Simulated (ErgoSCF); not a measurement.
# CH2BN (SMILES [H]B([H])C#N) at 4 levels

Aim: a comparison of 4 runs (HF/def2-SVP, B3LYP/6-31G*, PBE0/def2-SVP, B3LYP/def2-SVPD) of CH2BN. 

Program for the calculation: ErgoSCF 3.8.

**1. The molecule**

CH2BN: 5 atoms, total charge 0, spin state singlet. SMILES: `[H]B([H])C#N`. The shape is that of a GFN2-xTB optimisation.

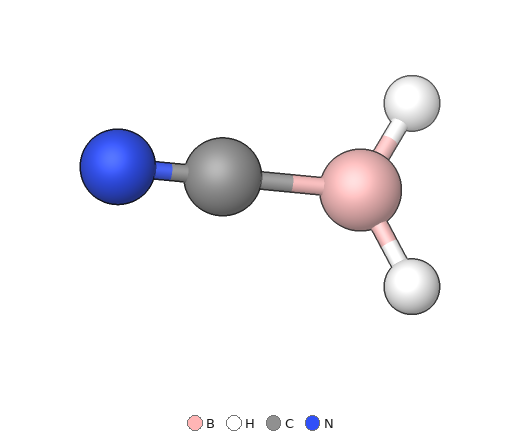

The structure, seen from a chosen angle (boron pink, hydrogen white, carbon grey, nitrogen blue).

**2. A single-point energy at HF/def2-SVP (run 1)**

The input, job.ego:

```
# CH2BN, HF
set_nthreads(1)
molecule_inline
B    0.57398541   0.99694391   0.01606267
H    2.77574312   0.95618252   0.11020883
H   -0.56364861   2.88372207  -0.05096591
C   -0.85164287  -1.47702884  -0.02277120
N   -1.93443704  -3.35981967  -0.05253439
EOF
tmpdir = "."
scf.max_number_of_iterations = 120
scf.output_mulliken_pop = 1
scf.use_diagonalization = 1
basis = "def2-SVP"
run "HF"
```

The basis set def2-SVP is read from a file made from the Basis Set Exchange's data (not shown).

Started as:

```sh
$ ergo job.ego
```

The program printed:

```text
[...]
INSC SCF_general constructor, number of basis functions: 52
[...]
INSC Energy   1 =        -39.87407479886
[...]
INDE E_LUMO =          0.01924704001
[...]
INSC Energy  18 =       -118.04812216466  ( diff     -0.000000000000512 )
[...]
RESC CONVERGED after  18 iterations.
RESC FINAL ENERGY:       -118.04812216466
[...]
INSC SCF: dipole_moment_x [atomic units] =       0.57583904
INSC SCF: dipole_moment_y [atomic units] =       1.00044152
INSC SCF: dipole_moment_z [atomic units] =       0.01610594
[...]
```

It took 8.7 s on 1 thread of Arm Neoverse V1, shared host; peak memory 0.26 GiB.

**3. A single-point energy at B3LYP/6-31G(d) (spherical functions) (run 2)**

The input, job.ego:

```
set_nthreads("env")
XC.angint = 41
charge = 0
scf.max_number_of_iterations = 120
tmpdir = "."
scf.use_diagonalization = 1
XC.radint = 1e-11
basis = "6-31G*"
scf.output_mulliken_pop = 1
XC.sparse_mode = 0
molecule_inline
B      0.57398541     0.99694391     0.01606267
H      2.77574312     0.95618252     0.11020883
H     -0.56364861     2.88372207    -0.05096591
C     -0.85164287    -1.47702884    -0.02277120
N     -1.93443704    -3.35981967    -0.05253439
EOF
run "B3LYP-G"
```

The basis set 6-31G* is read from a file made from the Basis Set Exchange's data (not shown).

Started as:

```sh
$ ergo job.ego
```

The program printed:

```text
[...]
INDF Weighted mixed functional:
[...]
INSC Energy   1 =        -49.90361417487
[...]
INDE E_LUMO =         -0.11896206019
[...]
INSC Energy  32 =       -118.87181211738  ( diff     -0.000000000000512 )
[...]
RESC CONVERGED after  32 iterations.
RESC FINAL ENERGY:       -118.87181211738
[...]
INSC SCF: dipole_moment_x [atomic units] =       0.49287260
INSC SCF: dipole_moment_y [atomic units] =       0.85631138
INSC SCF: dipole_moment_z [atomic units] =       0.01379282
[...]
```

Run time: 17 s. Hardware: 1 thread of Arm Neoverse V1, shared host; peak memory 0.26 GiB.

**4. A single-point energy at PBE0/def2-SVP (run 3)**

The input, run.inp:

```
# PBE0 on CH2BN
set_nthreads(1)
molecule_inline Angstrom
B        0.303740       0.527560       0.008500
H        1.468860       0.505990       0.058320
H       -0.298270       1.526000      -0.026970
C       -0.450670      -0.781610      -0.012050
N       -1.023660      -1.777940      -0.027800
EOF
basis = "def2-SVP"
tmpdir = "."
XC.radint = 1e-11
XC.angint = 41
scf.use_diagonalization = 1
XC.sparse_mode = 0
scf.output_mulliken_pop = 1
scf.max_number_of_iterations = 120
run "PBE0"
```

The basis set def2-SVP is read from a file made from the Basis Set Exchange's data (not shown).

Started as:

```sh
$ ergo run.inp
```

The program printed:

```text
[...]
INDF Weighted mixed functional:
[...]
INSC Energy   1 =        -43.87949519871
[...]
INDE E_LUMO =         -0.11941414974
[...]
INSC Energy  22 =       -118.62135237287  ( diff      0.000000000000114 )
[...]
RESC CONVERGED after  22 iterations.
RESC FINAL ENERGY:       -118.62135237287
[...]
INSC SCF: dipole_moment_x [atomic units] =       0.49971427
INSC SCF: dipole_moment_y [atomic units] =       0.86813857
INSC SCF: dipole_moment_z [atomic units] =       0.01396550
[...]
```

Run time: 14 s. Hardware: 1 thread of Arm Neoverse V1, shared host; peak memory 0.26 GiB.

**5. A single-point energy at B3LYP/def2-SVPD (run 4)**

The input, ergo.in:

```
set_nthreads(1)
molecule_inline Angstrom
B      0.303740     0.527560     0.008500
H      1.468860     0.505990     0.058320
H     -0.298270     1.526000    -0.026970
C     -0.450670    -0.781610    -0.012050
N     -1.023660    -1.777940    -0.027800
EOF
basis = "def2-SVPD"
XC.angint = 41
XC.sparse_mode = 0
scf.max_number_of_iterations = 120
scf.output_mulliken_pop = 1
tmpdir = "."
scf.use_diagonalization = 1
XC.radint = 1e-11
run "B3LYP-G"
```

The basis set def2-SVPD is read from a file made from the Basis Set Exchange's data (not shown).

Started as:

```sh
$ ergo < ergo.in
```

The program printed:

```text
[...]
INDF Weighted mixed functional:
[...]
INSC Energy   1 =        -37.00898701660
[...]
INDE E_LUMO =         -0.13199362702
[...]
INSC Energy  32 =       -118.78841331389  ( diff     -0.000000000003070 )
[...]
RESC CONVERGED after  32 iterations.
RESC FINAL ENERGY:       -118.78841331389
[...]
INSC SCF: dipole_moment_x [atomic units] =       0.53172591
INSC SCF: dipole_moment_y [atomic units] =       0.92382191
INSC SCF: dipole_moment_z [atomic units] =       0.01483856
[...]
```

Run time: 56 s. Hardware: 1 thread of Arm Neoverse V1, shared host; peak memory 0.26 GiB.

**6. Overview of the runs**

| run | level | integration grid | radint | angular grid order | energy (Eh) | dipole moment (D) | wall time |
| --- | --- | --- | --- | --- | --- | --- | --- |
| 1 | HF/def2-SVP | – | – | – | -118.048122 | 2.93 | 8.7 s |
| 2 | B3LYP/6-31G* (spherical functions) | Turbo | 1e-11 | 41 | -118.871812 | 2.51 | 17 s |
| 3 | PBE0/def2-SVP | Turbo | 1e-11 | 41 | -118.621352 | 2.55 | 14 s |
| 4 | B3LYP/def2-SVPD | Turbo | 1e-11 | 41 | -118.788413 | 2.71 | 56 s |

**7. Results**

```
            quantity          value
 run 4: total energy  -118.78841 Eh
run 4: dipole moment         2.71 D
```

**Reading.** The dipole moment runs from 2.51 D (B3LYP/6-31G*) to 2.93 D (HF/def2-SVP). The two ends differ in method and basis. Totals of different functionals can't be ranked against each other. All runs together took 95 s, the longest 56 s.
